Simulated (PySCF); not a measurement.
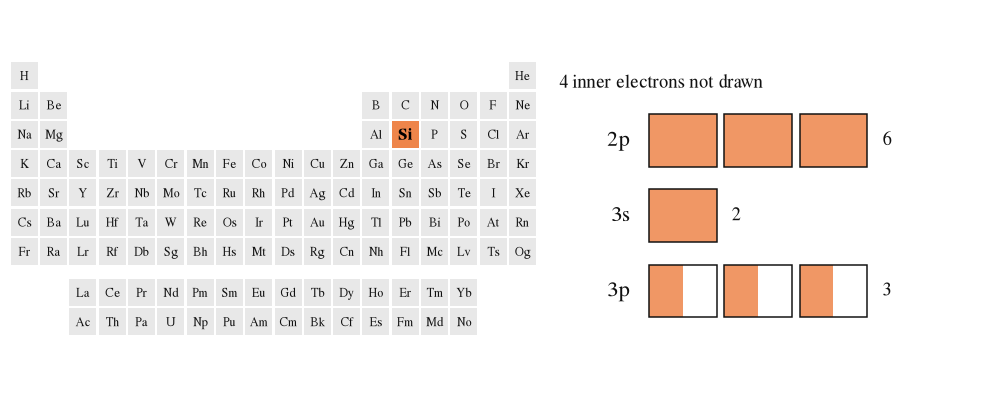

Figure 1. Left, the place of silicon in the periodic table; right, the outer shells of the nominal configuration: a box for each of the 2l + 1 orbitals, shaded by the share of the shell that is filled, with the electron count at the right.

## Si⁻: atomic calculation

- system: Si⁻, configuration 1s2 2s2 2p6 3s2 3p3, multiplicity 4.
- method: unrestricted PBE0, aug-cc-pV(D+d)Z, non-relativistic, point nucleus (PySCF)

The input:
```python
from pyscf import gto, scf, dft, mp, cc
import basis_set_exchange as bse
mol = gto.M(atom="Si 0 0 0", charge=-1, spin=3, symmetry="D2h",
            basis=gto.basis.parse(bse.get_basis("aug-cc-pV(D+d)Z", elements=["Si"], fmt="nwchem")))
mf = dft.UKS(mol, xc="PBE0")
mf.irrep_nelec = {'Ag': (3, 3), 'B1u': (2, 1), 'B2u': (2, 1), 'B3u': (2, 1)}
mf.kernel()
```

The script is an equivalent of what the driver set up; the driver started from orbitals of its own, so the log can be shorter than this script's would be, and it computed the properties (radii, ⟨L²⟩, response) afterwards. It held the occupations shell by shell, which the script's counts by irreducible representation don't always enforce.

Hardware: 1 CPU thread, shared host.

The program's output (extracts):
```
damping factor = 0
level_shift factor = 0
DIIS = <class 'pyscf.scf.diis.CDIIS'>
diis_start_cycle = 1
diis_space = 10
diis_damp = 0
SCF conv_tol = 1e-09
SCF conv_tol_grad = None
number electrons alpha = 9  beta = 6
XC functionals = PBE0
    C. Adamo and V. Barone.,  J. Chem. Phys. 110, 6158 (1999)
    M. Ernzerhof and G. E. Scuseria.,  J. Chem. Phys. 110, 5029 (1999)
cycle= 1 E= -289.302062459231  delta_E= -0.00191  |g|= 0.0053  |ddm|= 0.23
cycle= 2 E= -289.302115443174  delta_E= -5.3e-05  |g|= 0.00438  |ddm|= 0.0523
cycle= 3 E= -289.302141179966  delta_E= -2.57e-05  |g|= 0.000432  |ddm|= 0.0229
cycle= 4 E= -289.302141408236  delta_E= -2.28e-07  |g|= 0.000109  |ddm|= 0.00323
cycle= 5 E= -289.302141425028  delta_E= -1.68e-08  |g|= 5.82e-06  |ddm|= 0.00108
cycle= 6 E= -289.302141425083  delta_E= -5.5e-11  |g|= 1.85e-07  |ddm|= 4.54e-05
converged SCF energy = -289.302141425083  <S^2> = 3.7502016  2S+1 = 4.0001008
```

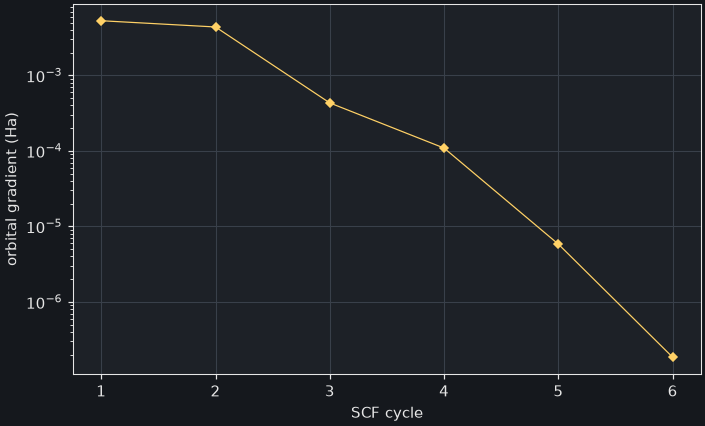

Figure 2. Convergence: orbital gradient against the SCF cycle. The residual falls at every step. It goes from 0.0053 to 1.9×10⁻⁷ in 6 steps.

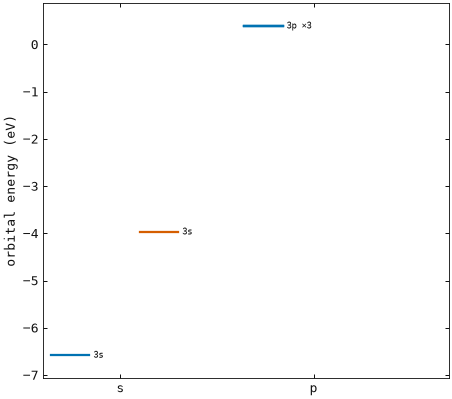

Figure 3. Orbital energies of the mean field, from the top down to −6.58 eV, by angular momentum, α spin at the left of each column and β at the right; ×n counts the orbitals under one label. The highest filled orbital is 3p α at 0.386 eV, the lowest empty one p β at 3.61 eV. A filled level above zero isn't a property of the atom (see the remarks).

Key numbers:

| quantity | value |
| --- | --- |
| outcome | converged; a filled orbital lies above zero |
| total energy | −289.302141 hartree |
| kinetic energy | 288.668632 hartree |
| ⟨S²⟩ | 3.750 |
| SCF iterations | 6 |

Notes:

The highest filled orbital (3p, 0.386 eV) lies above zero. That is common for anions, where the functional's self-interaction leaves the outer electrons unbound; only the finite basis holds them, so such levels depend on it.
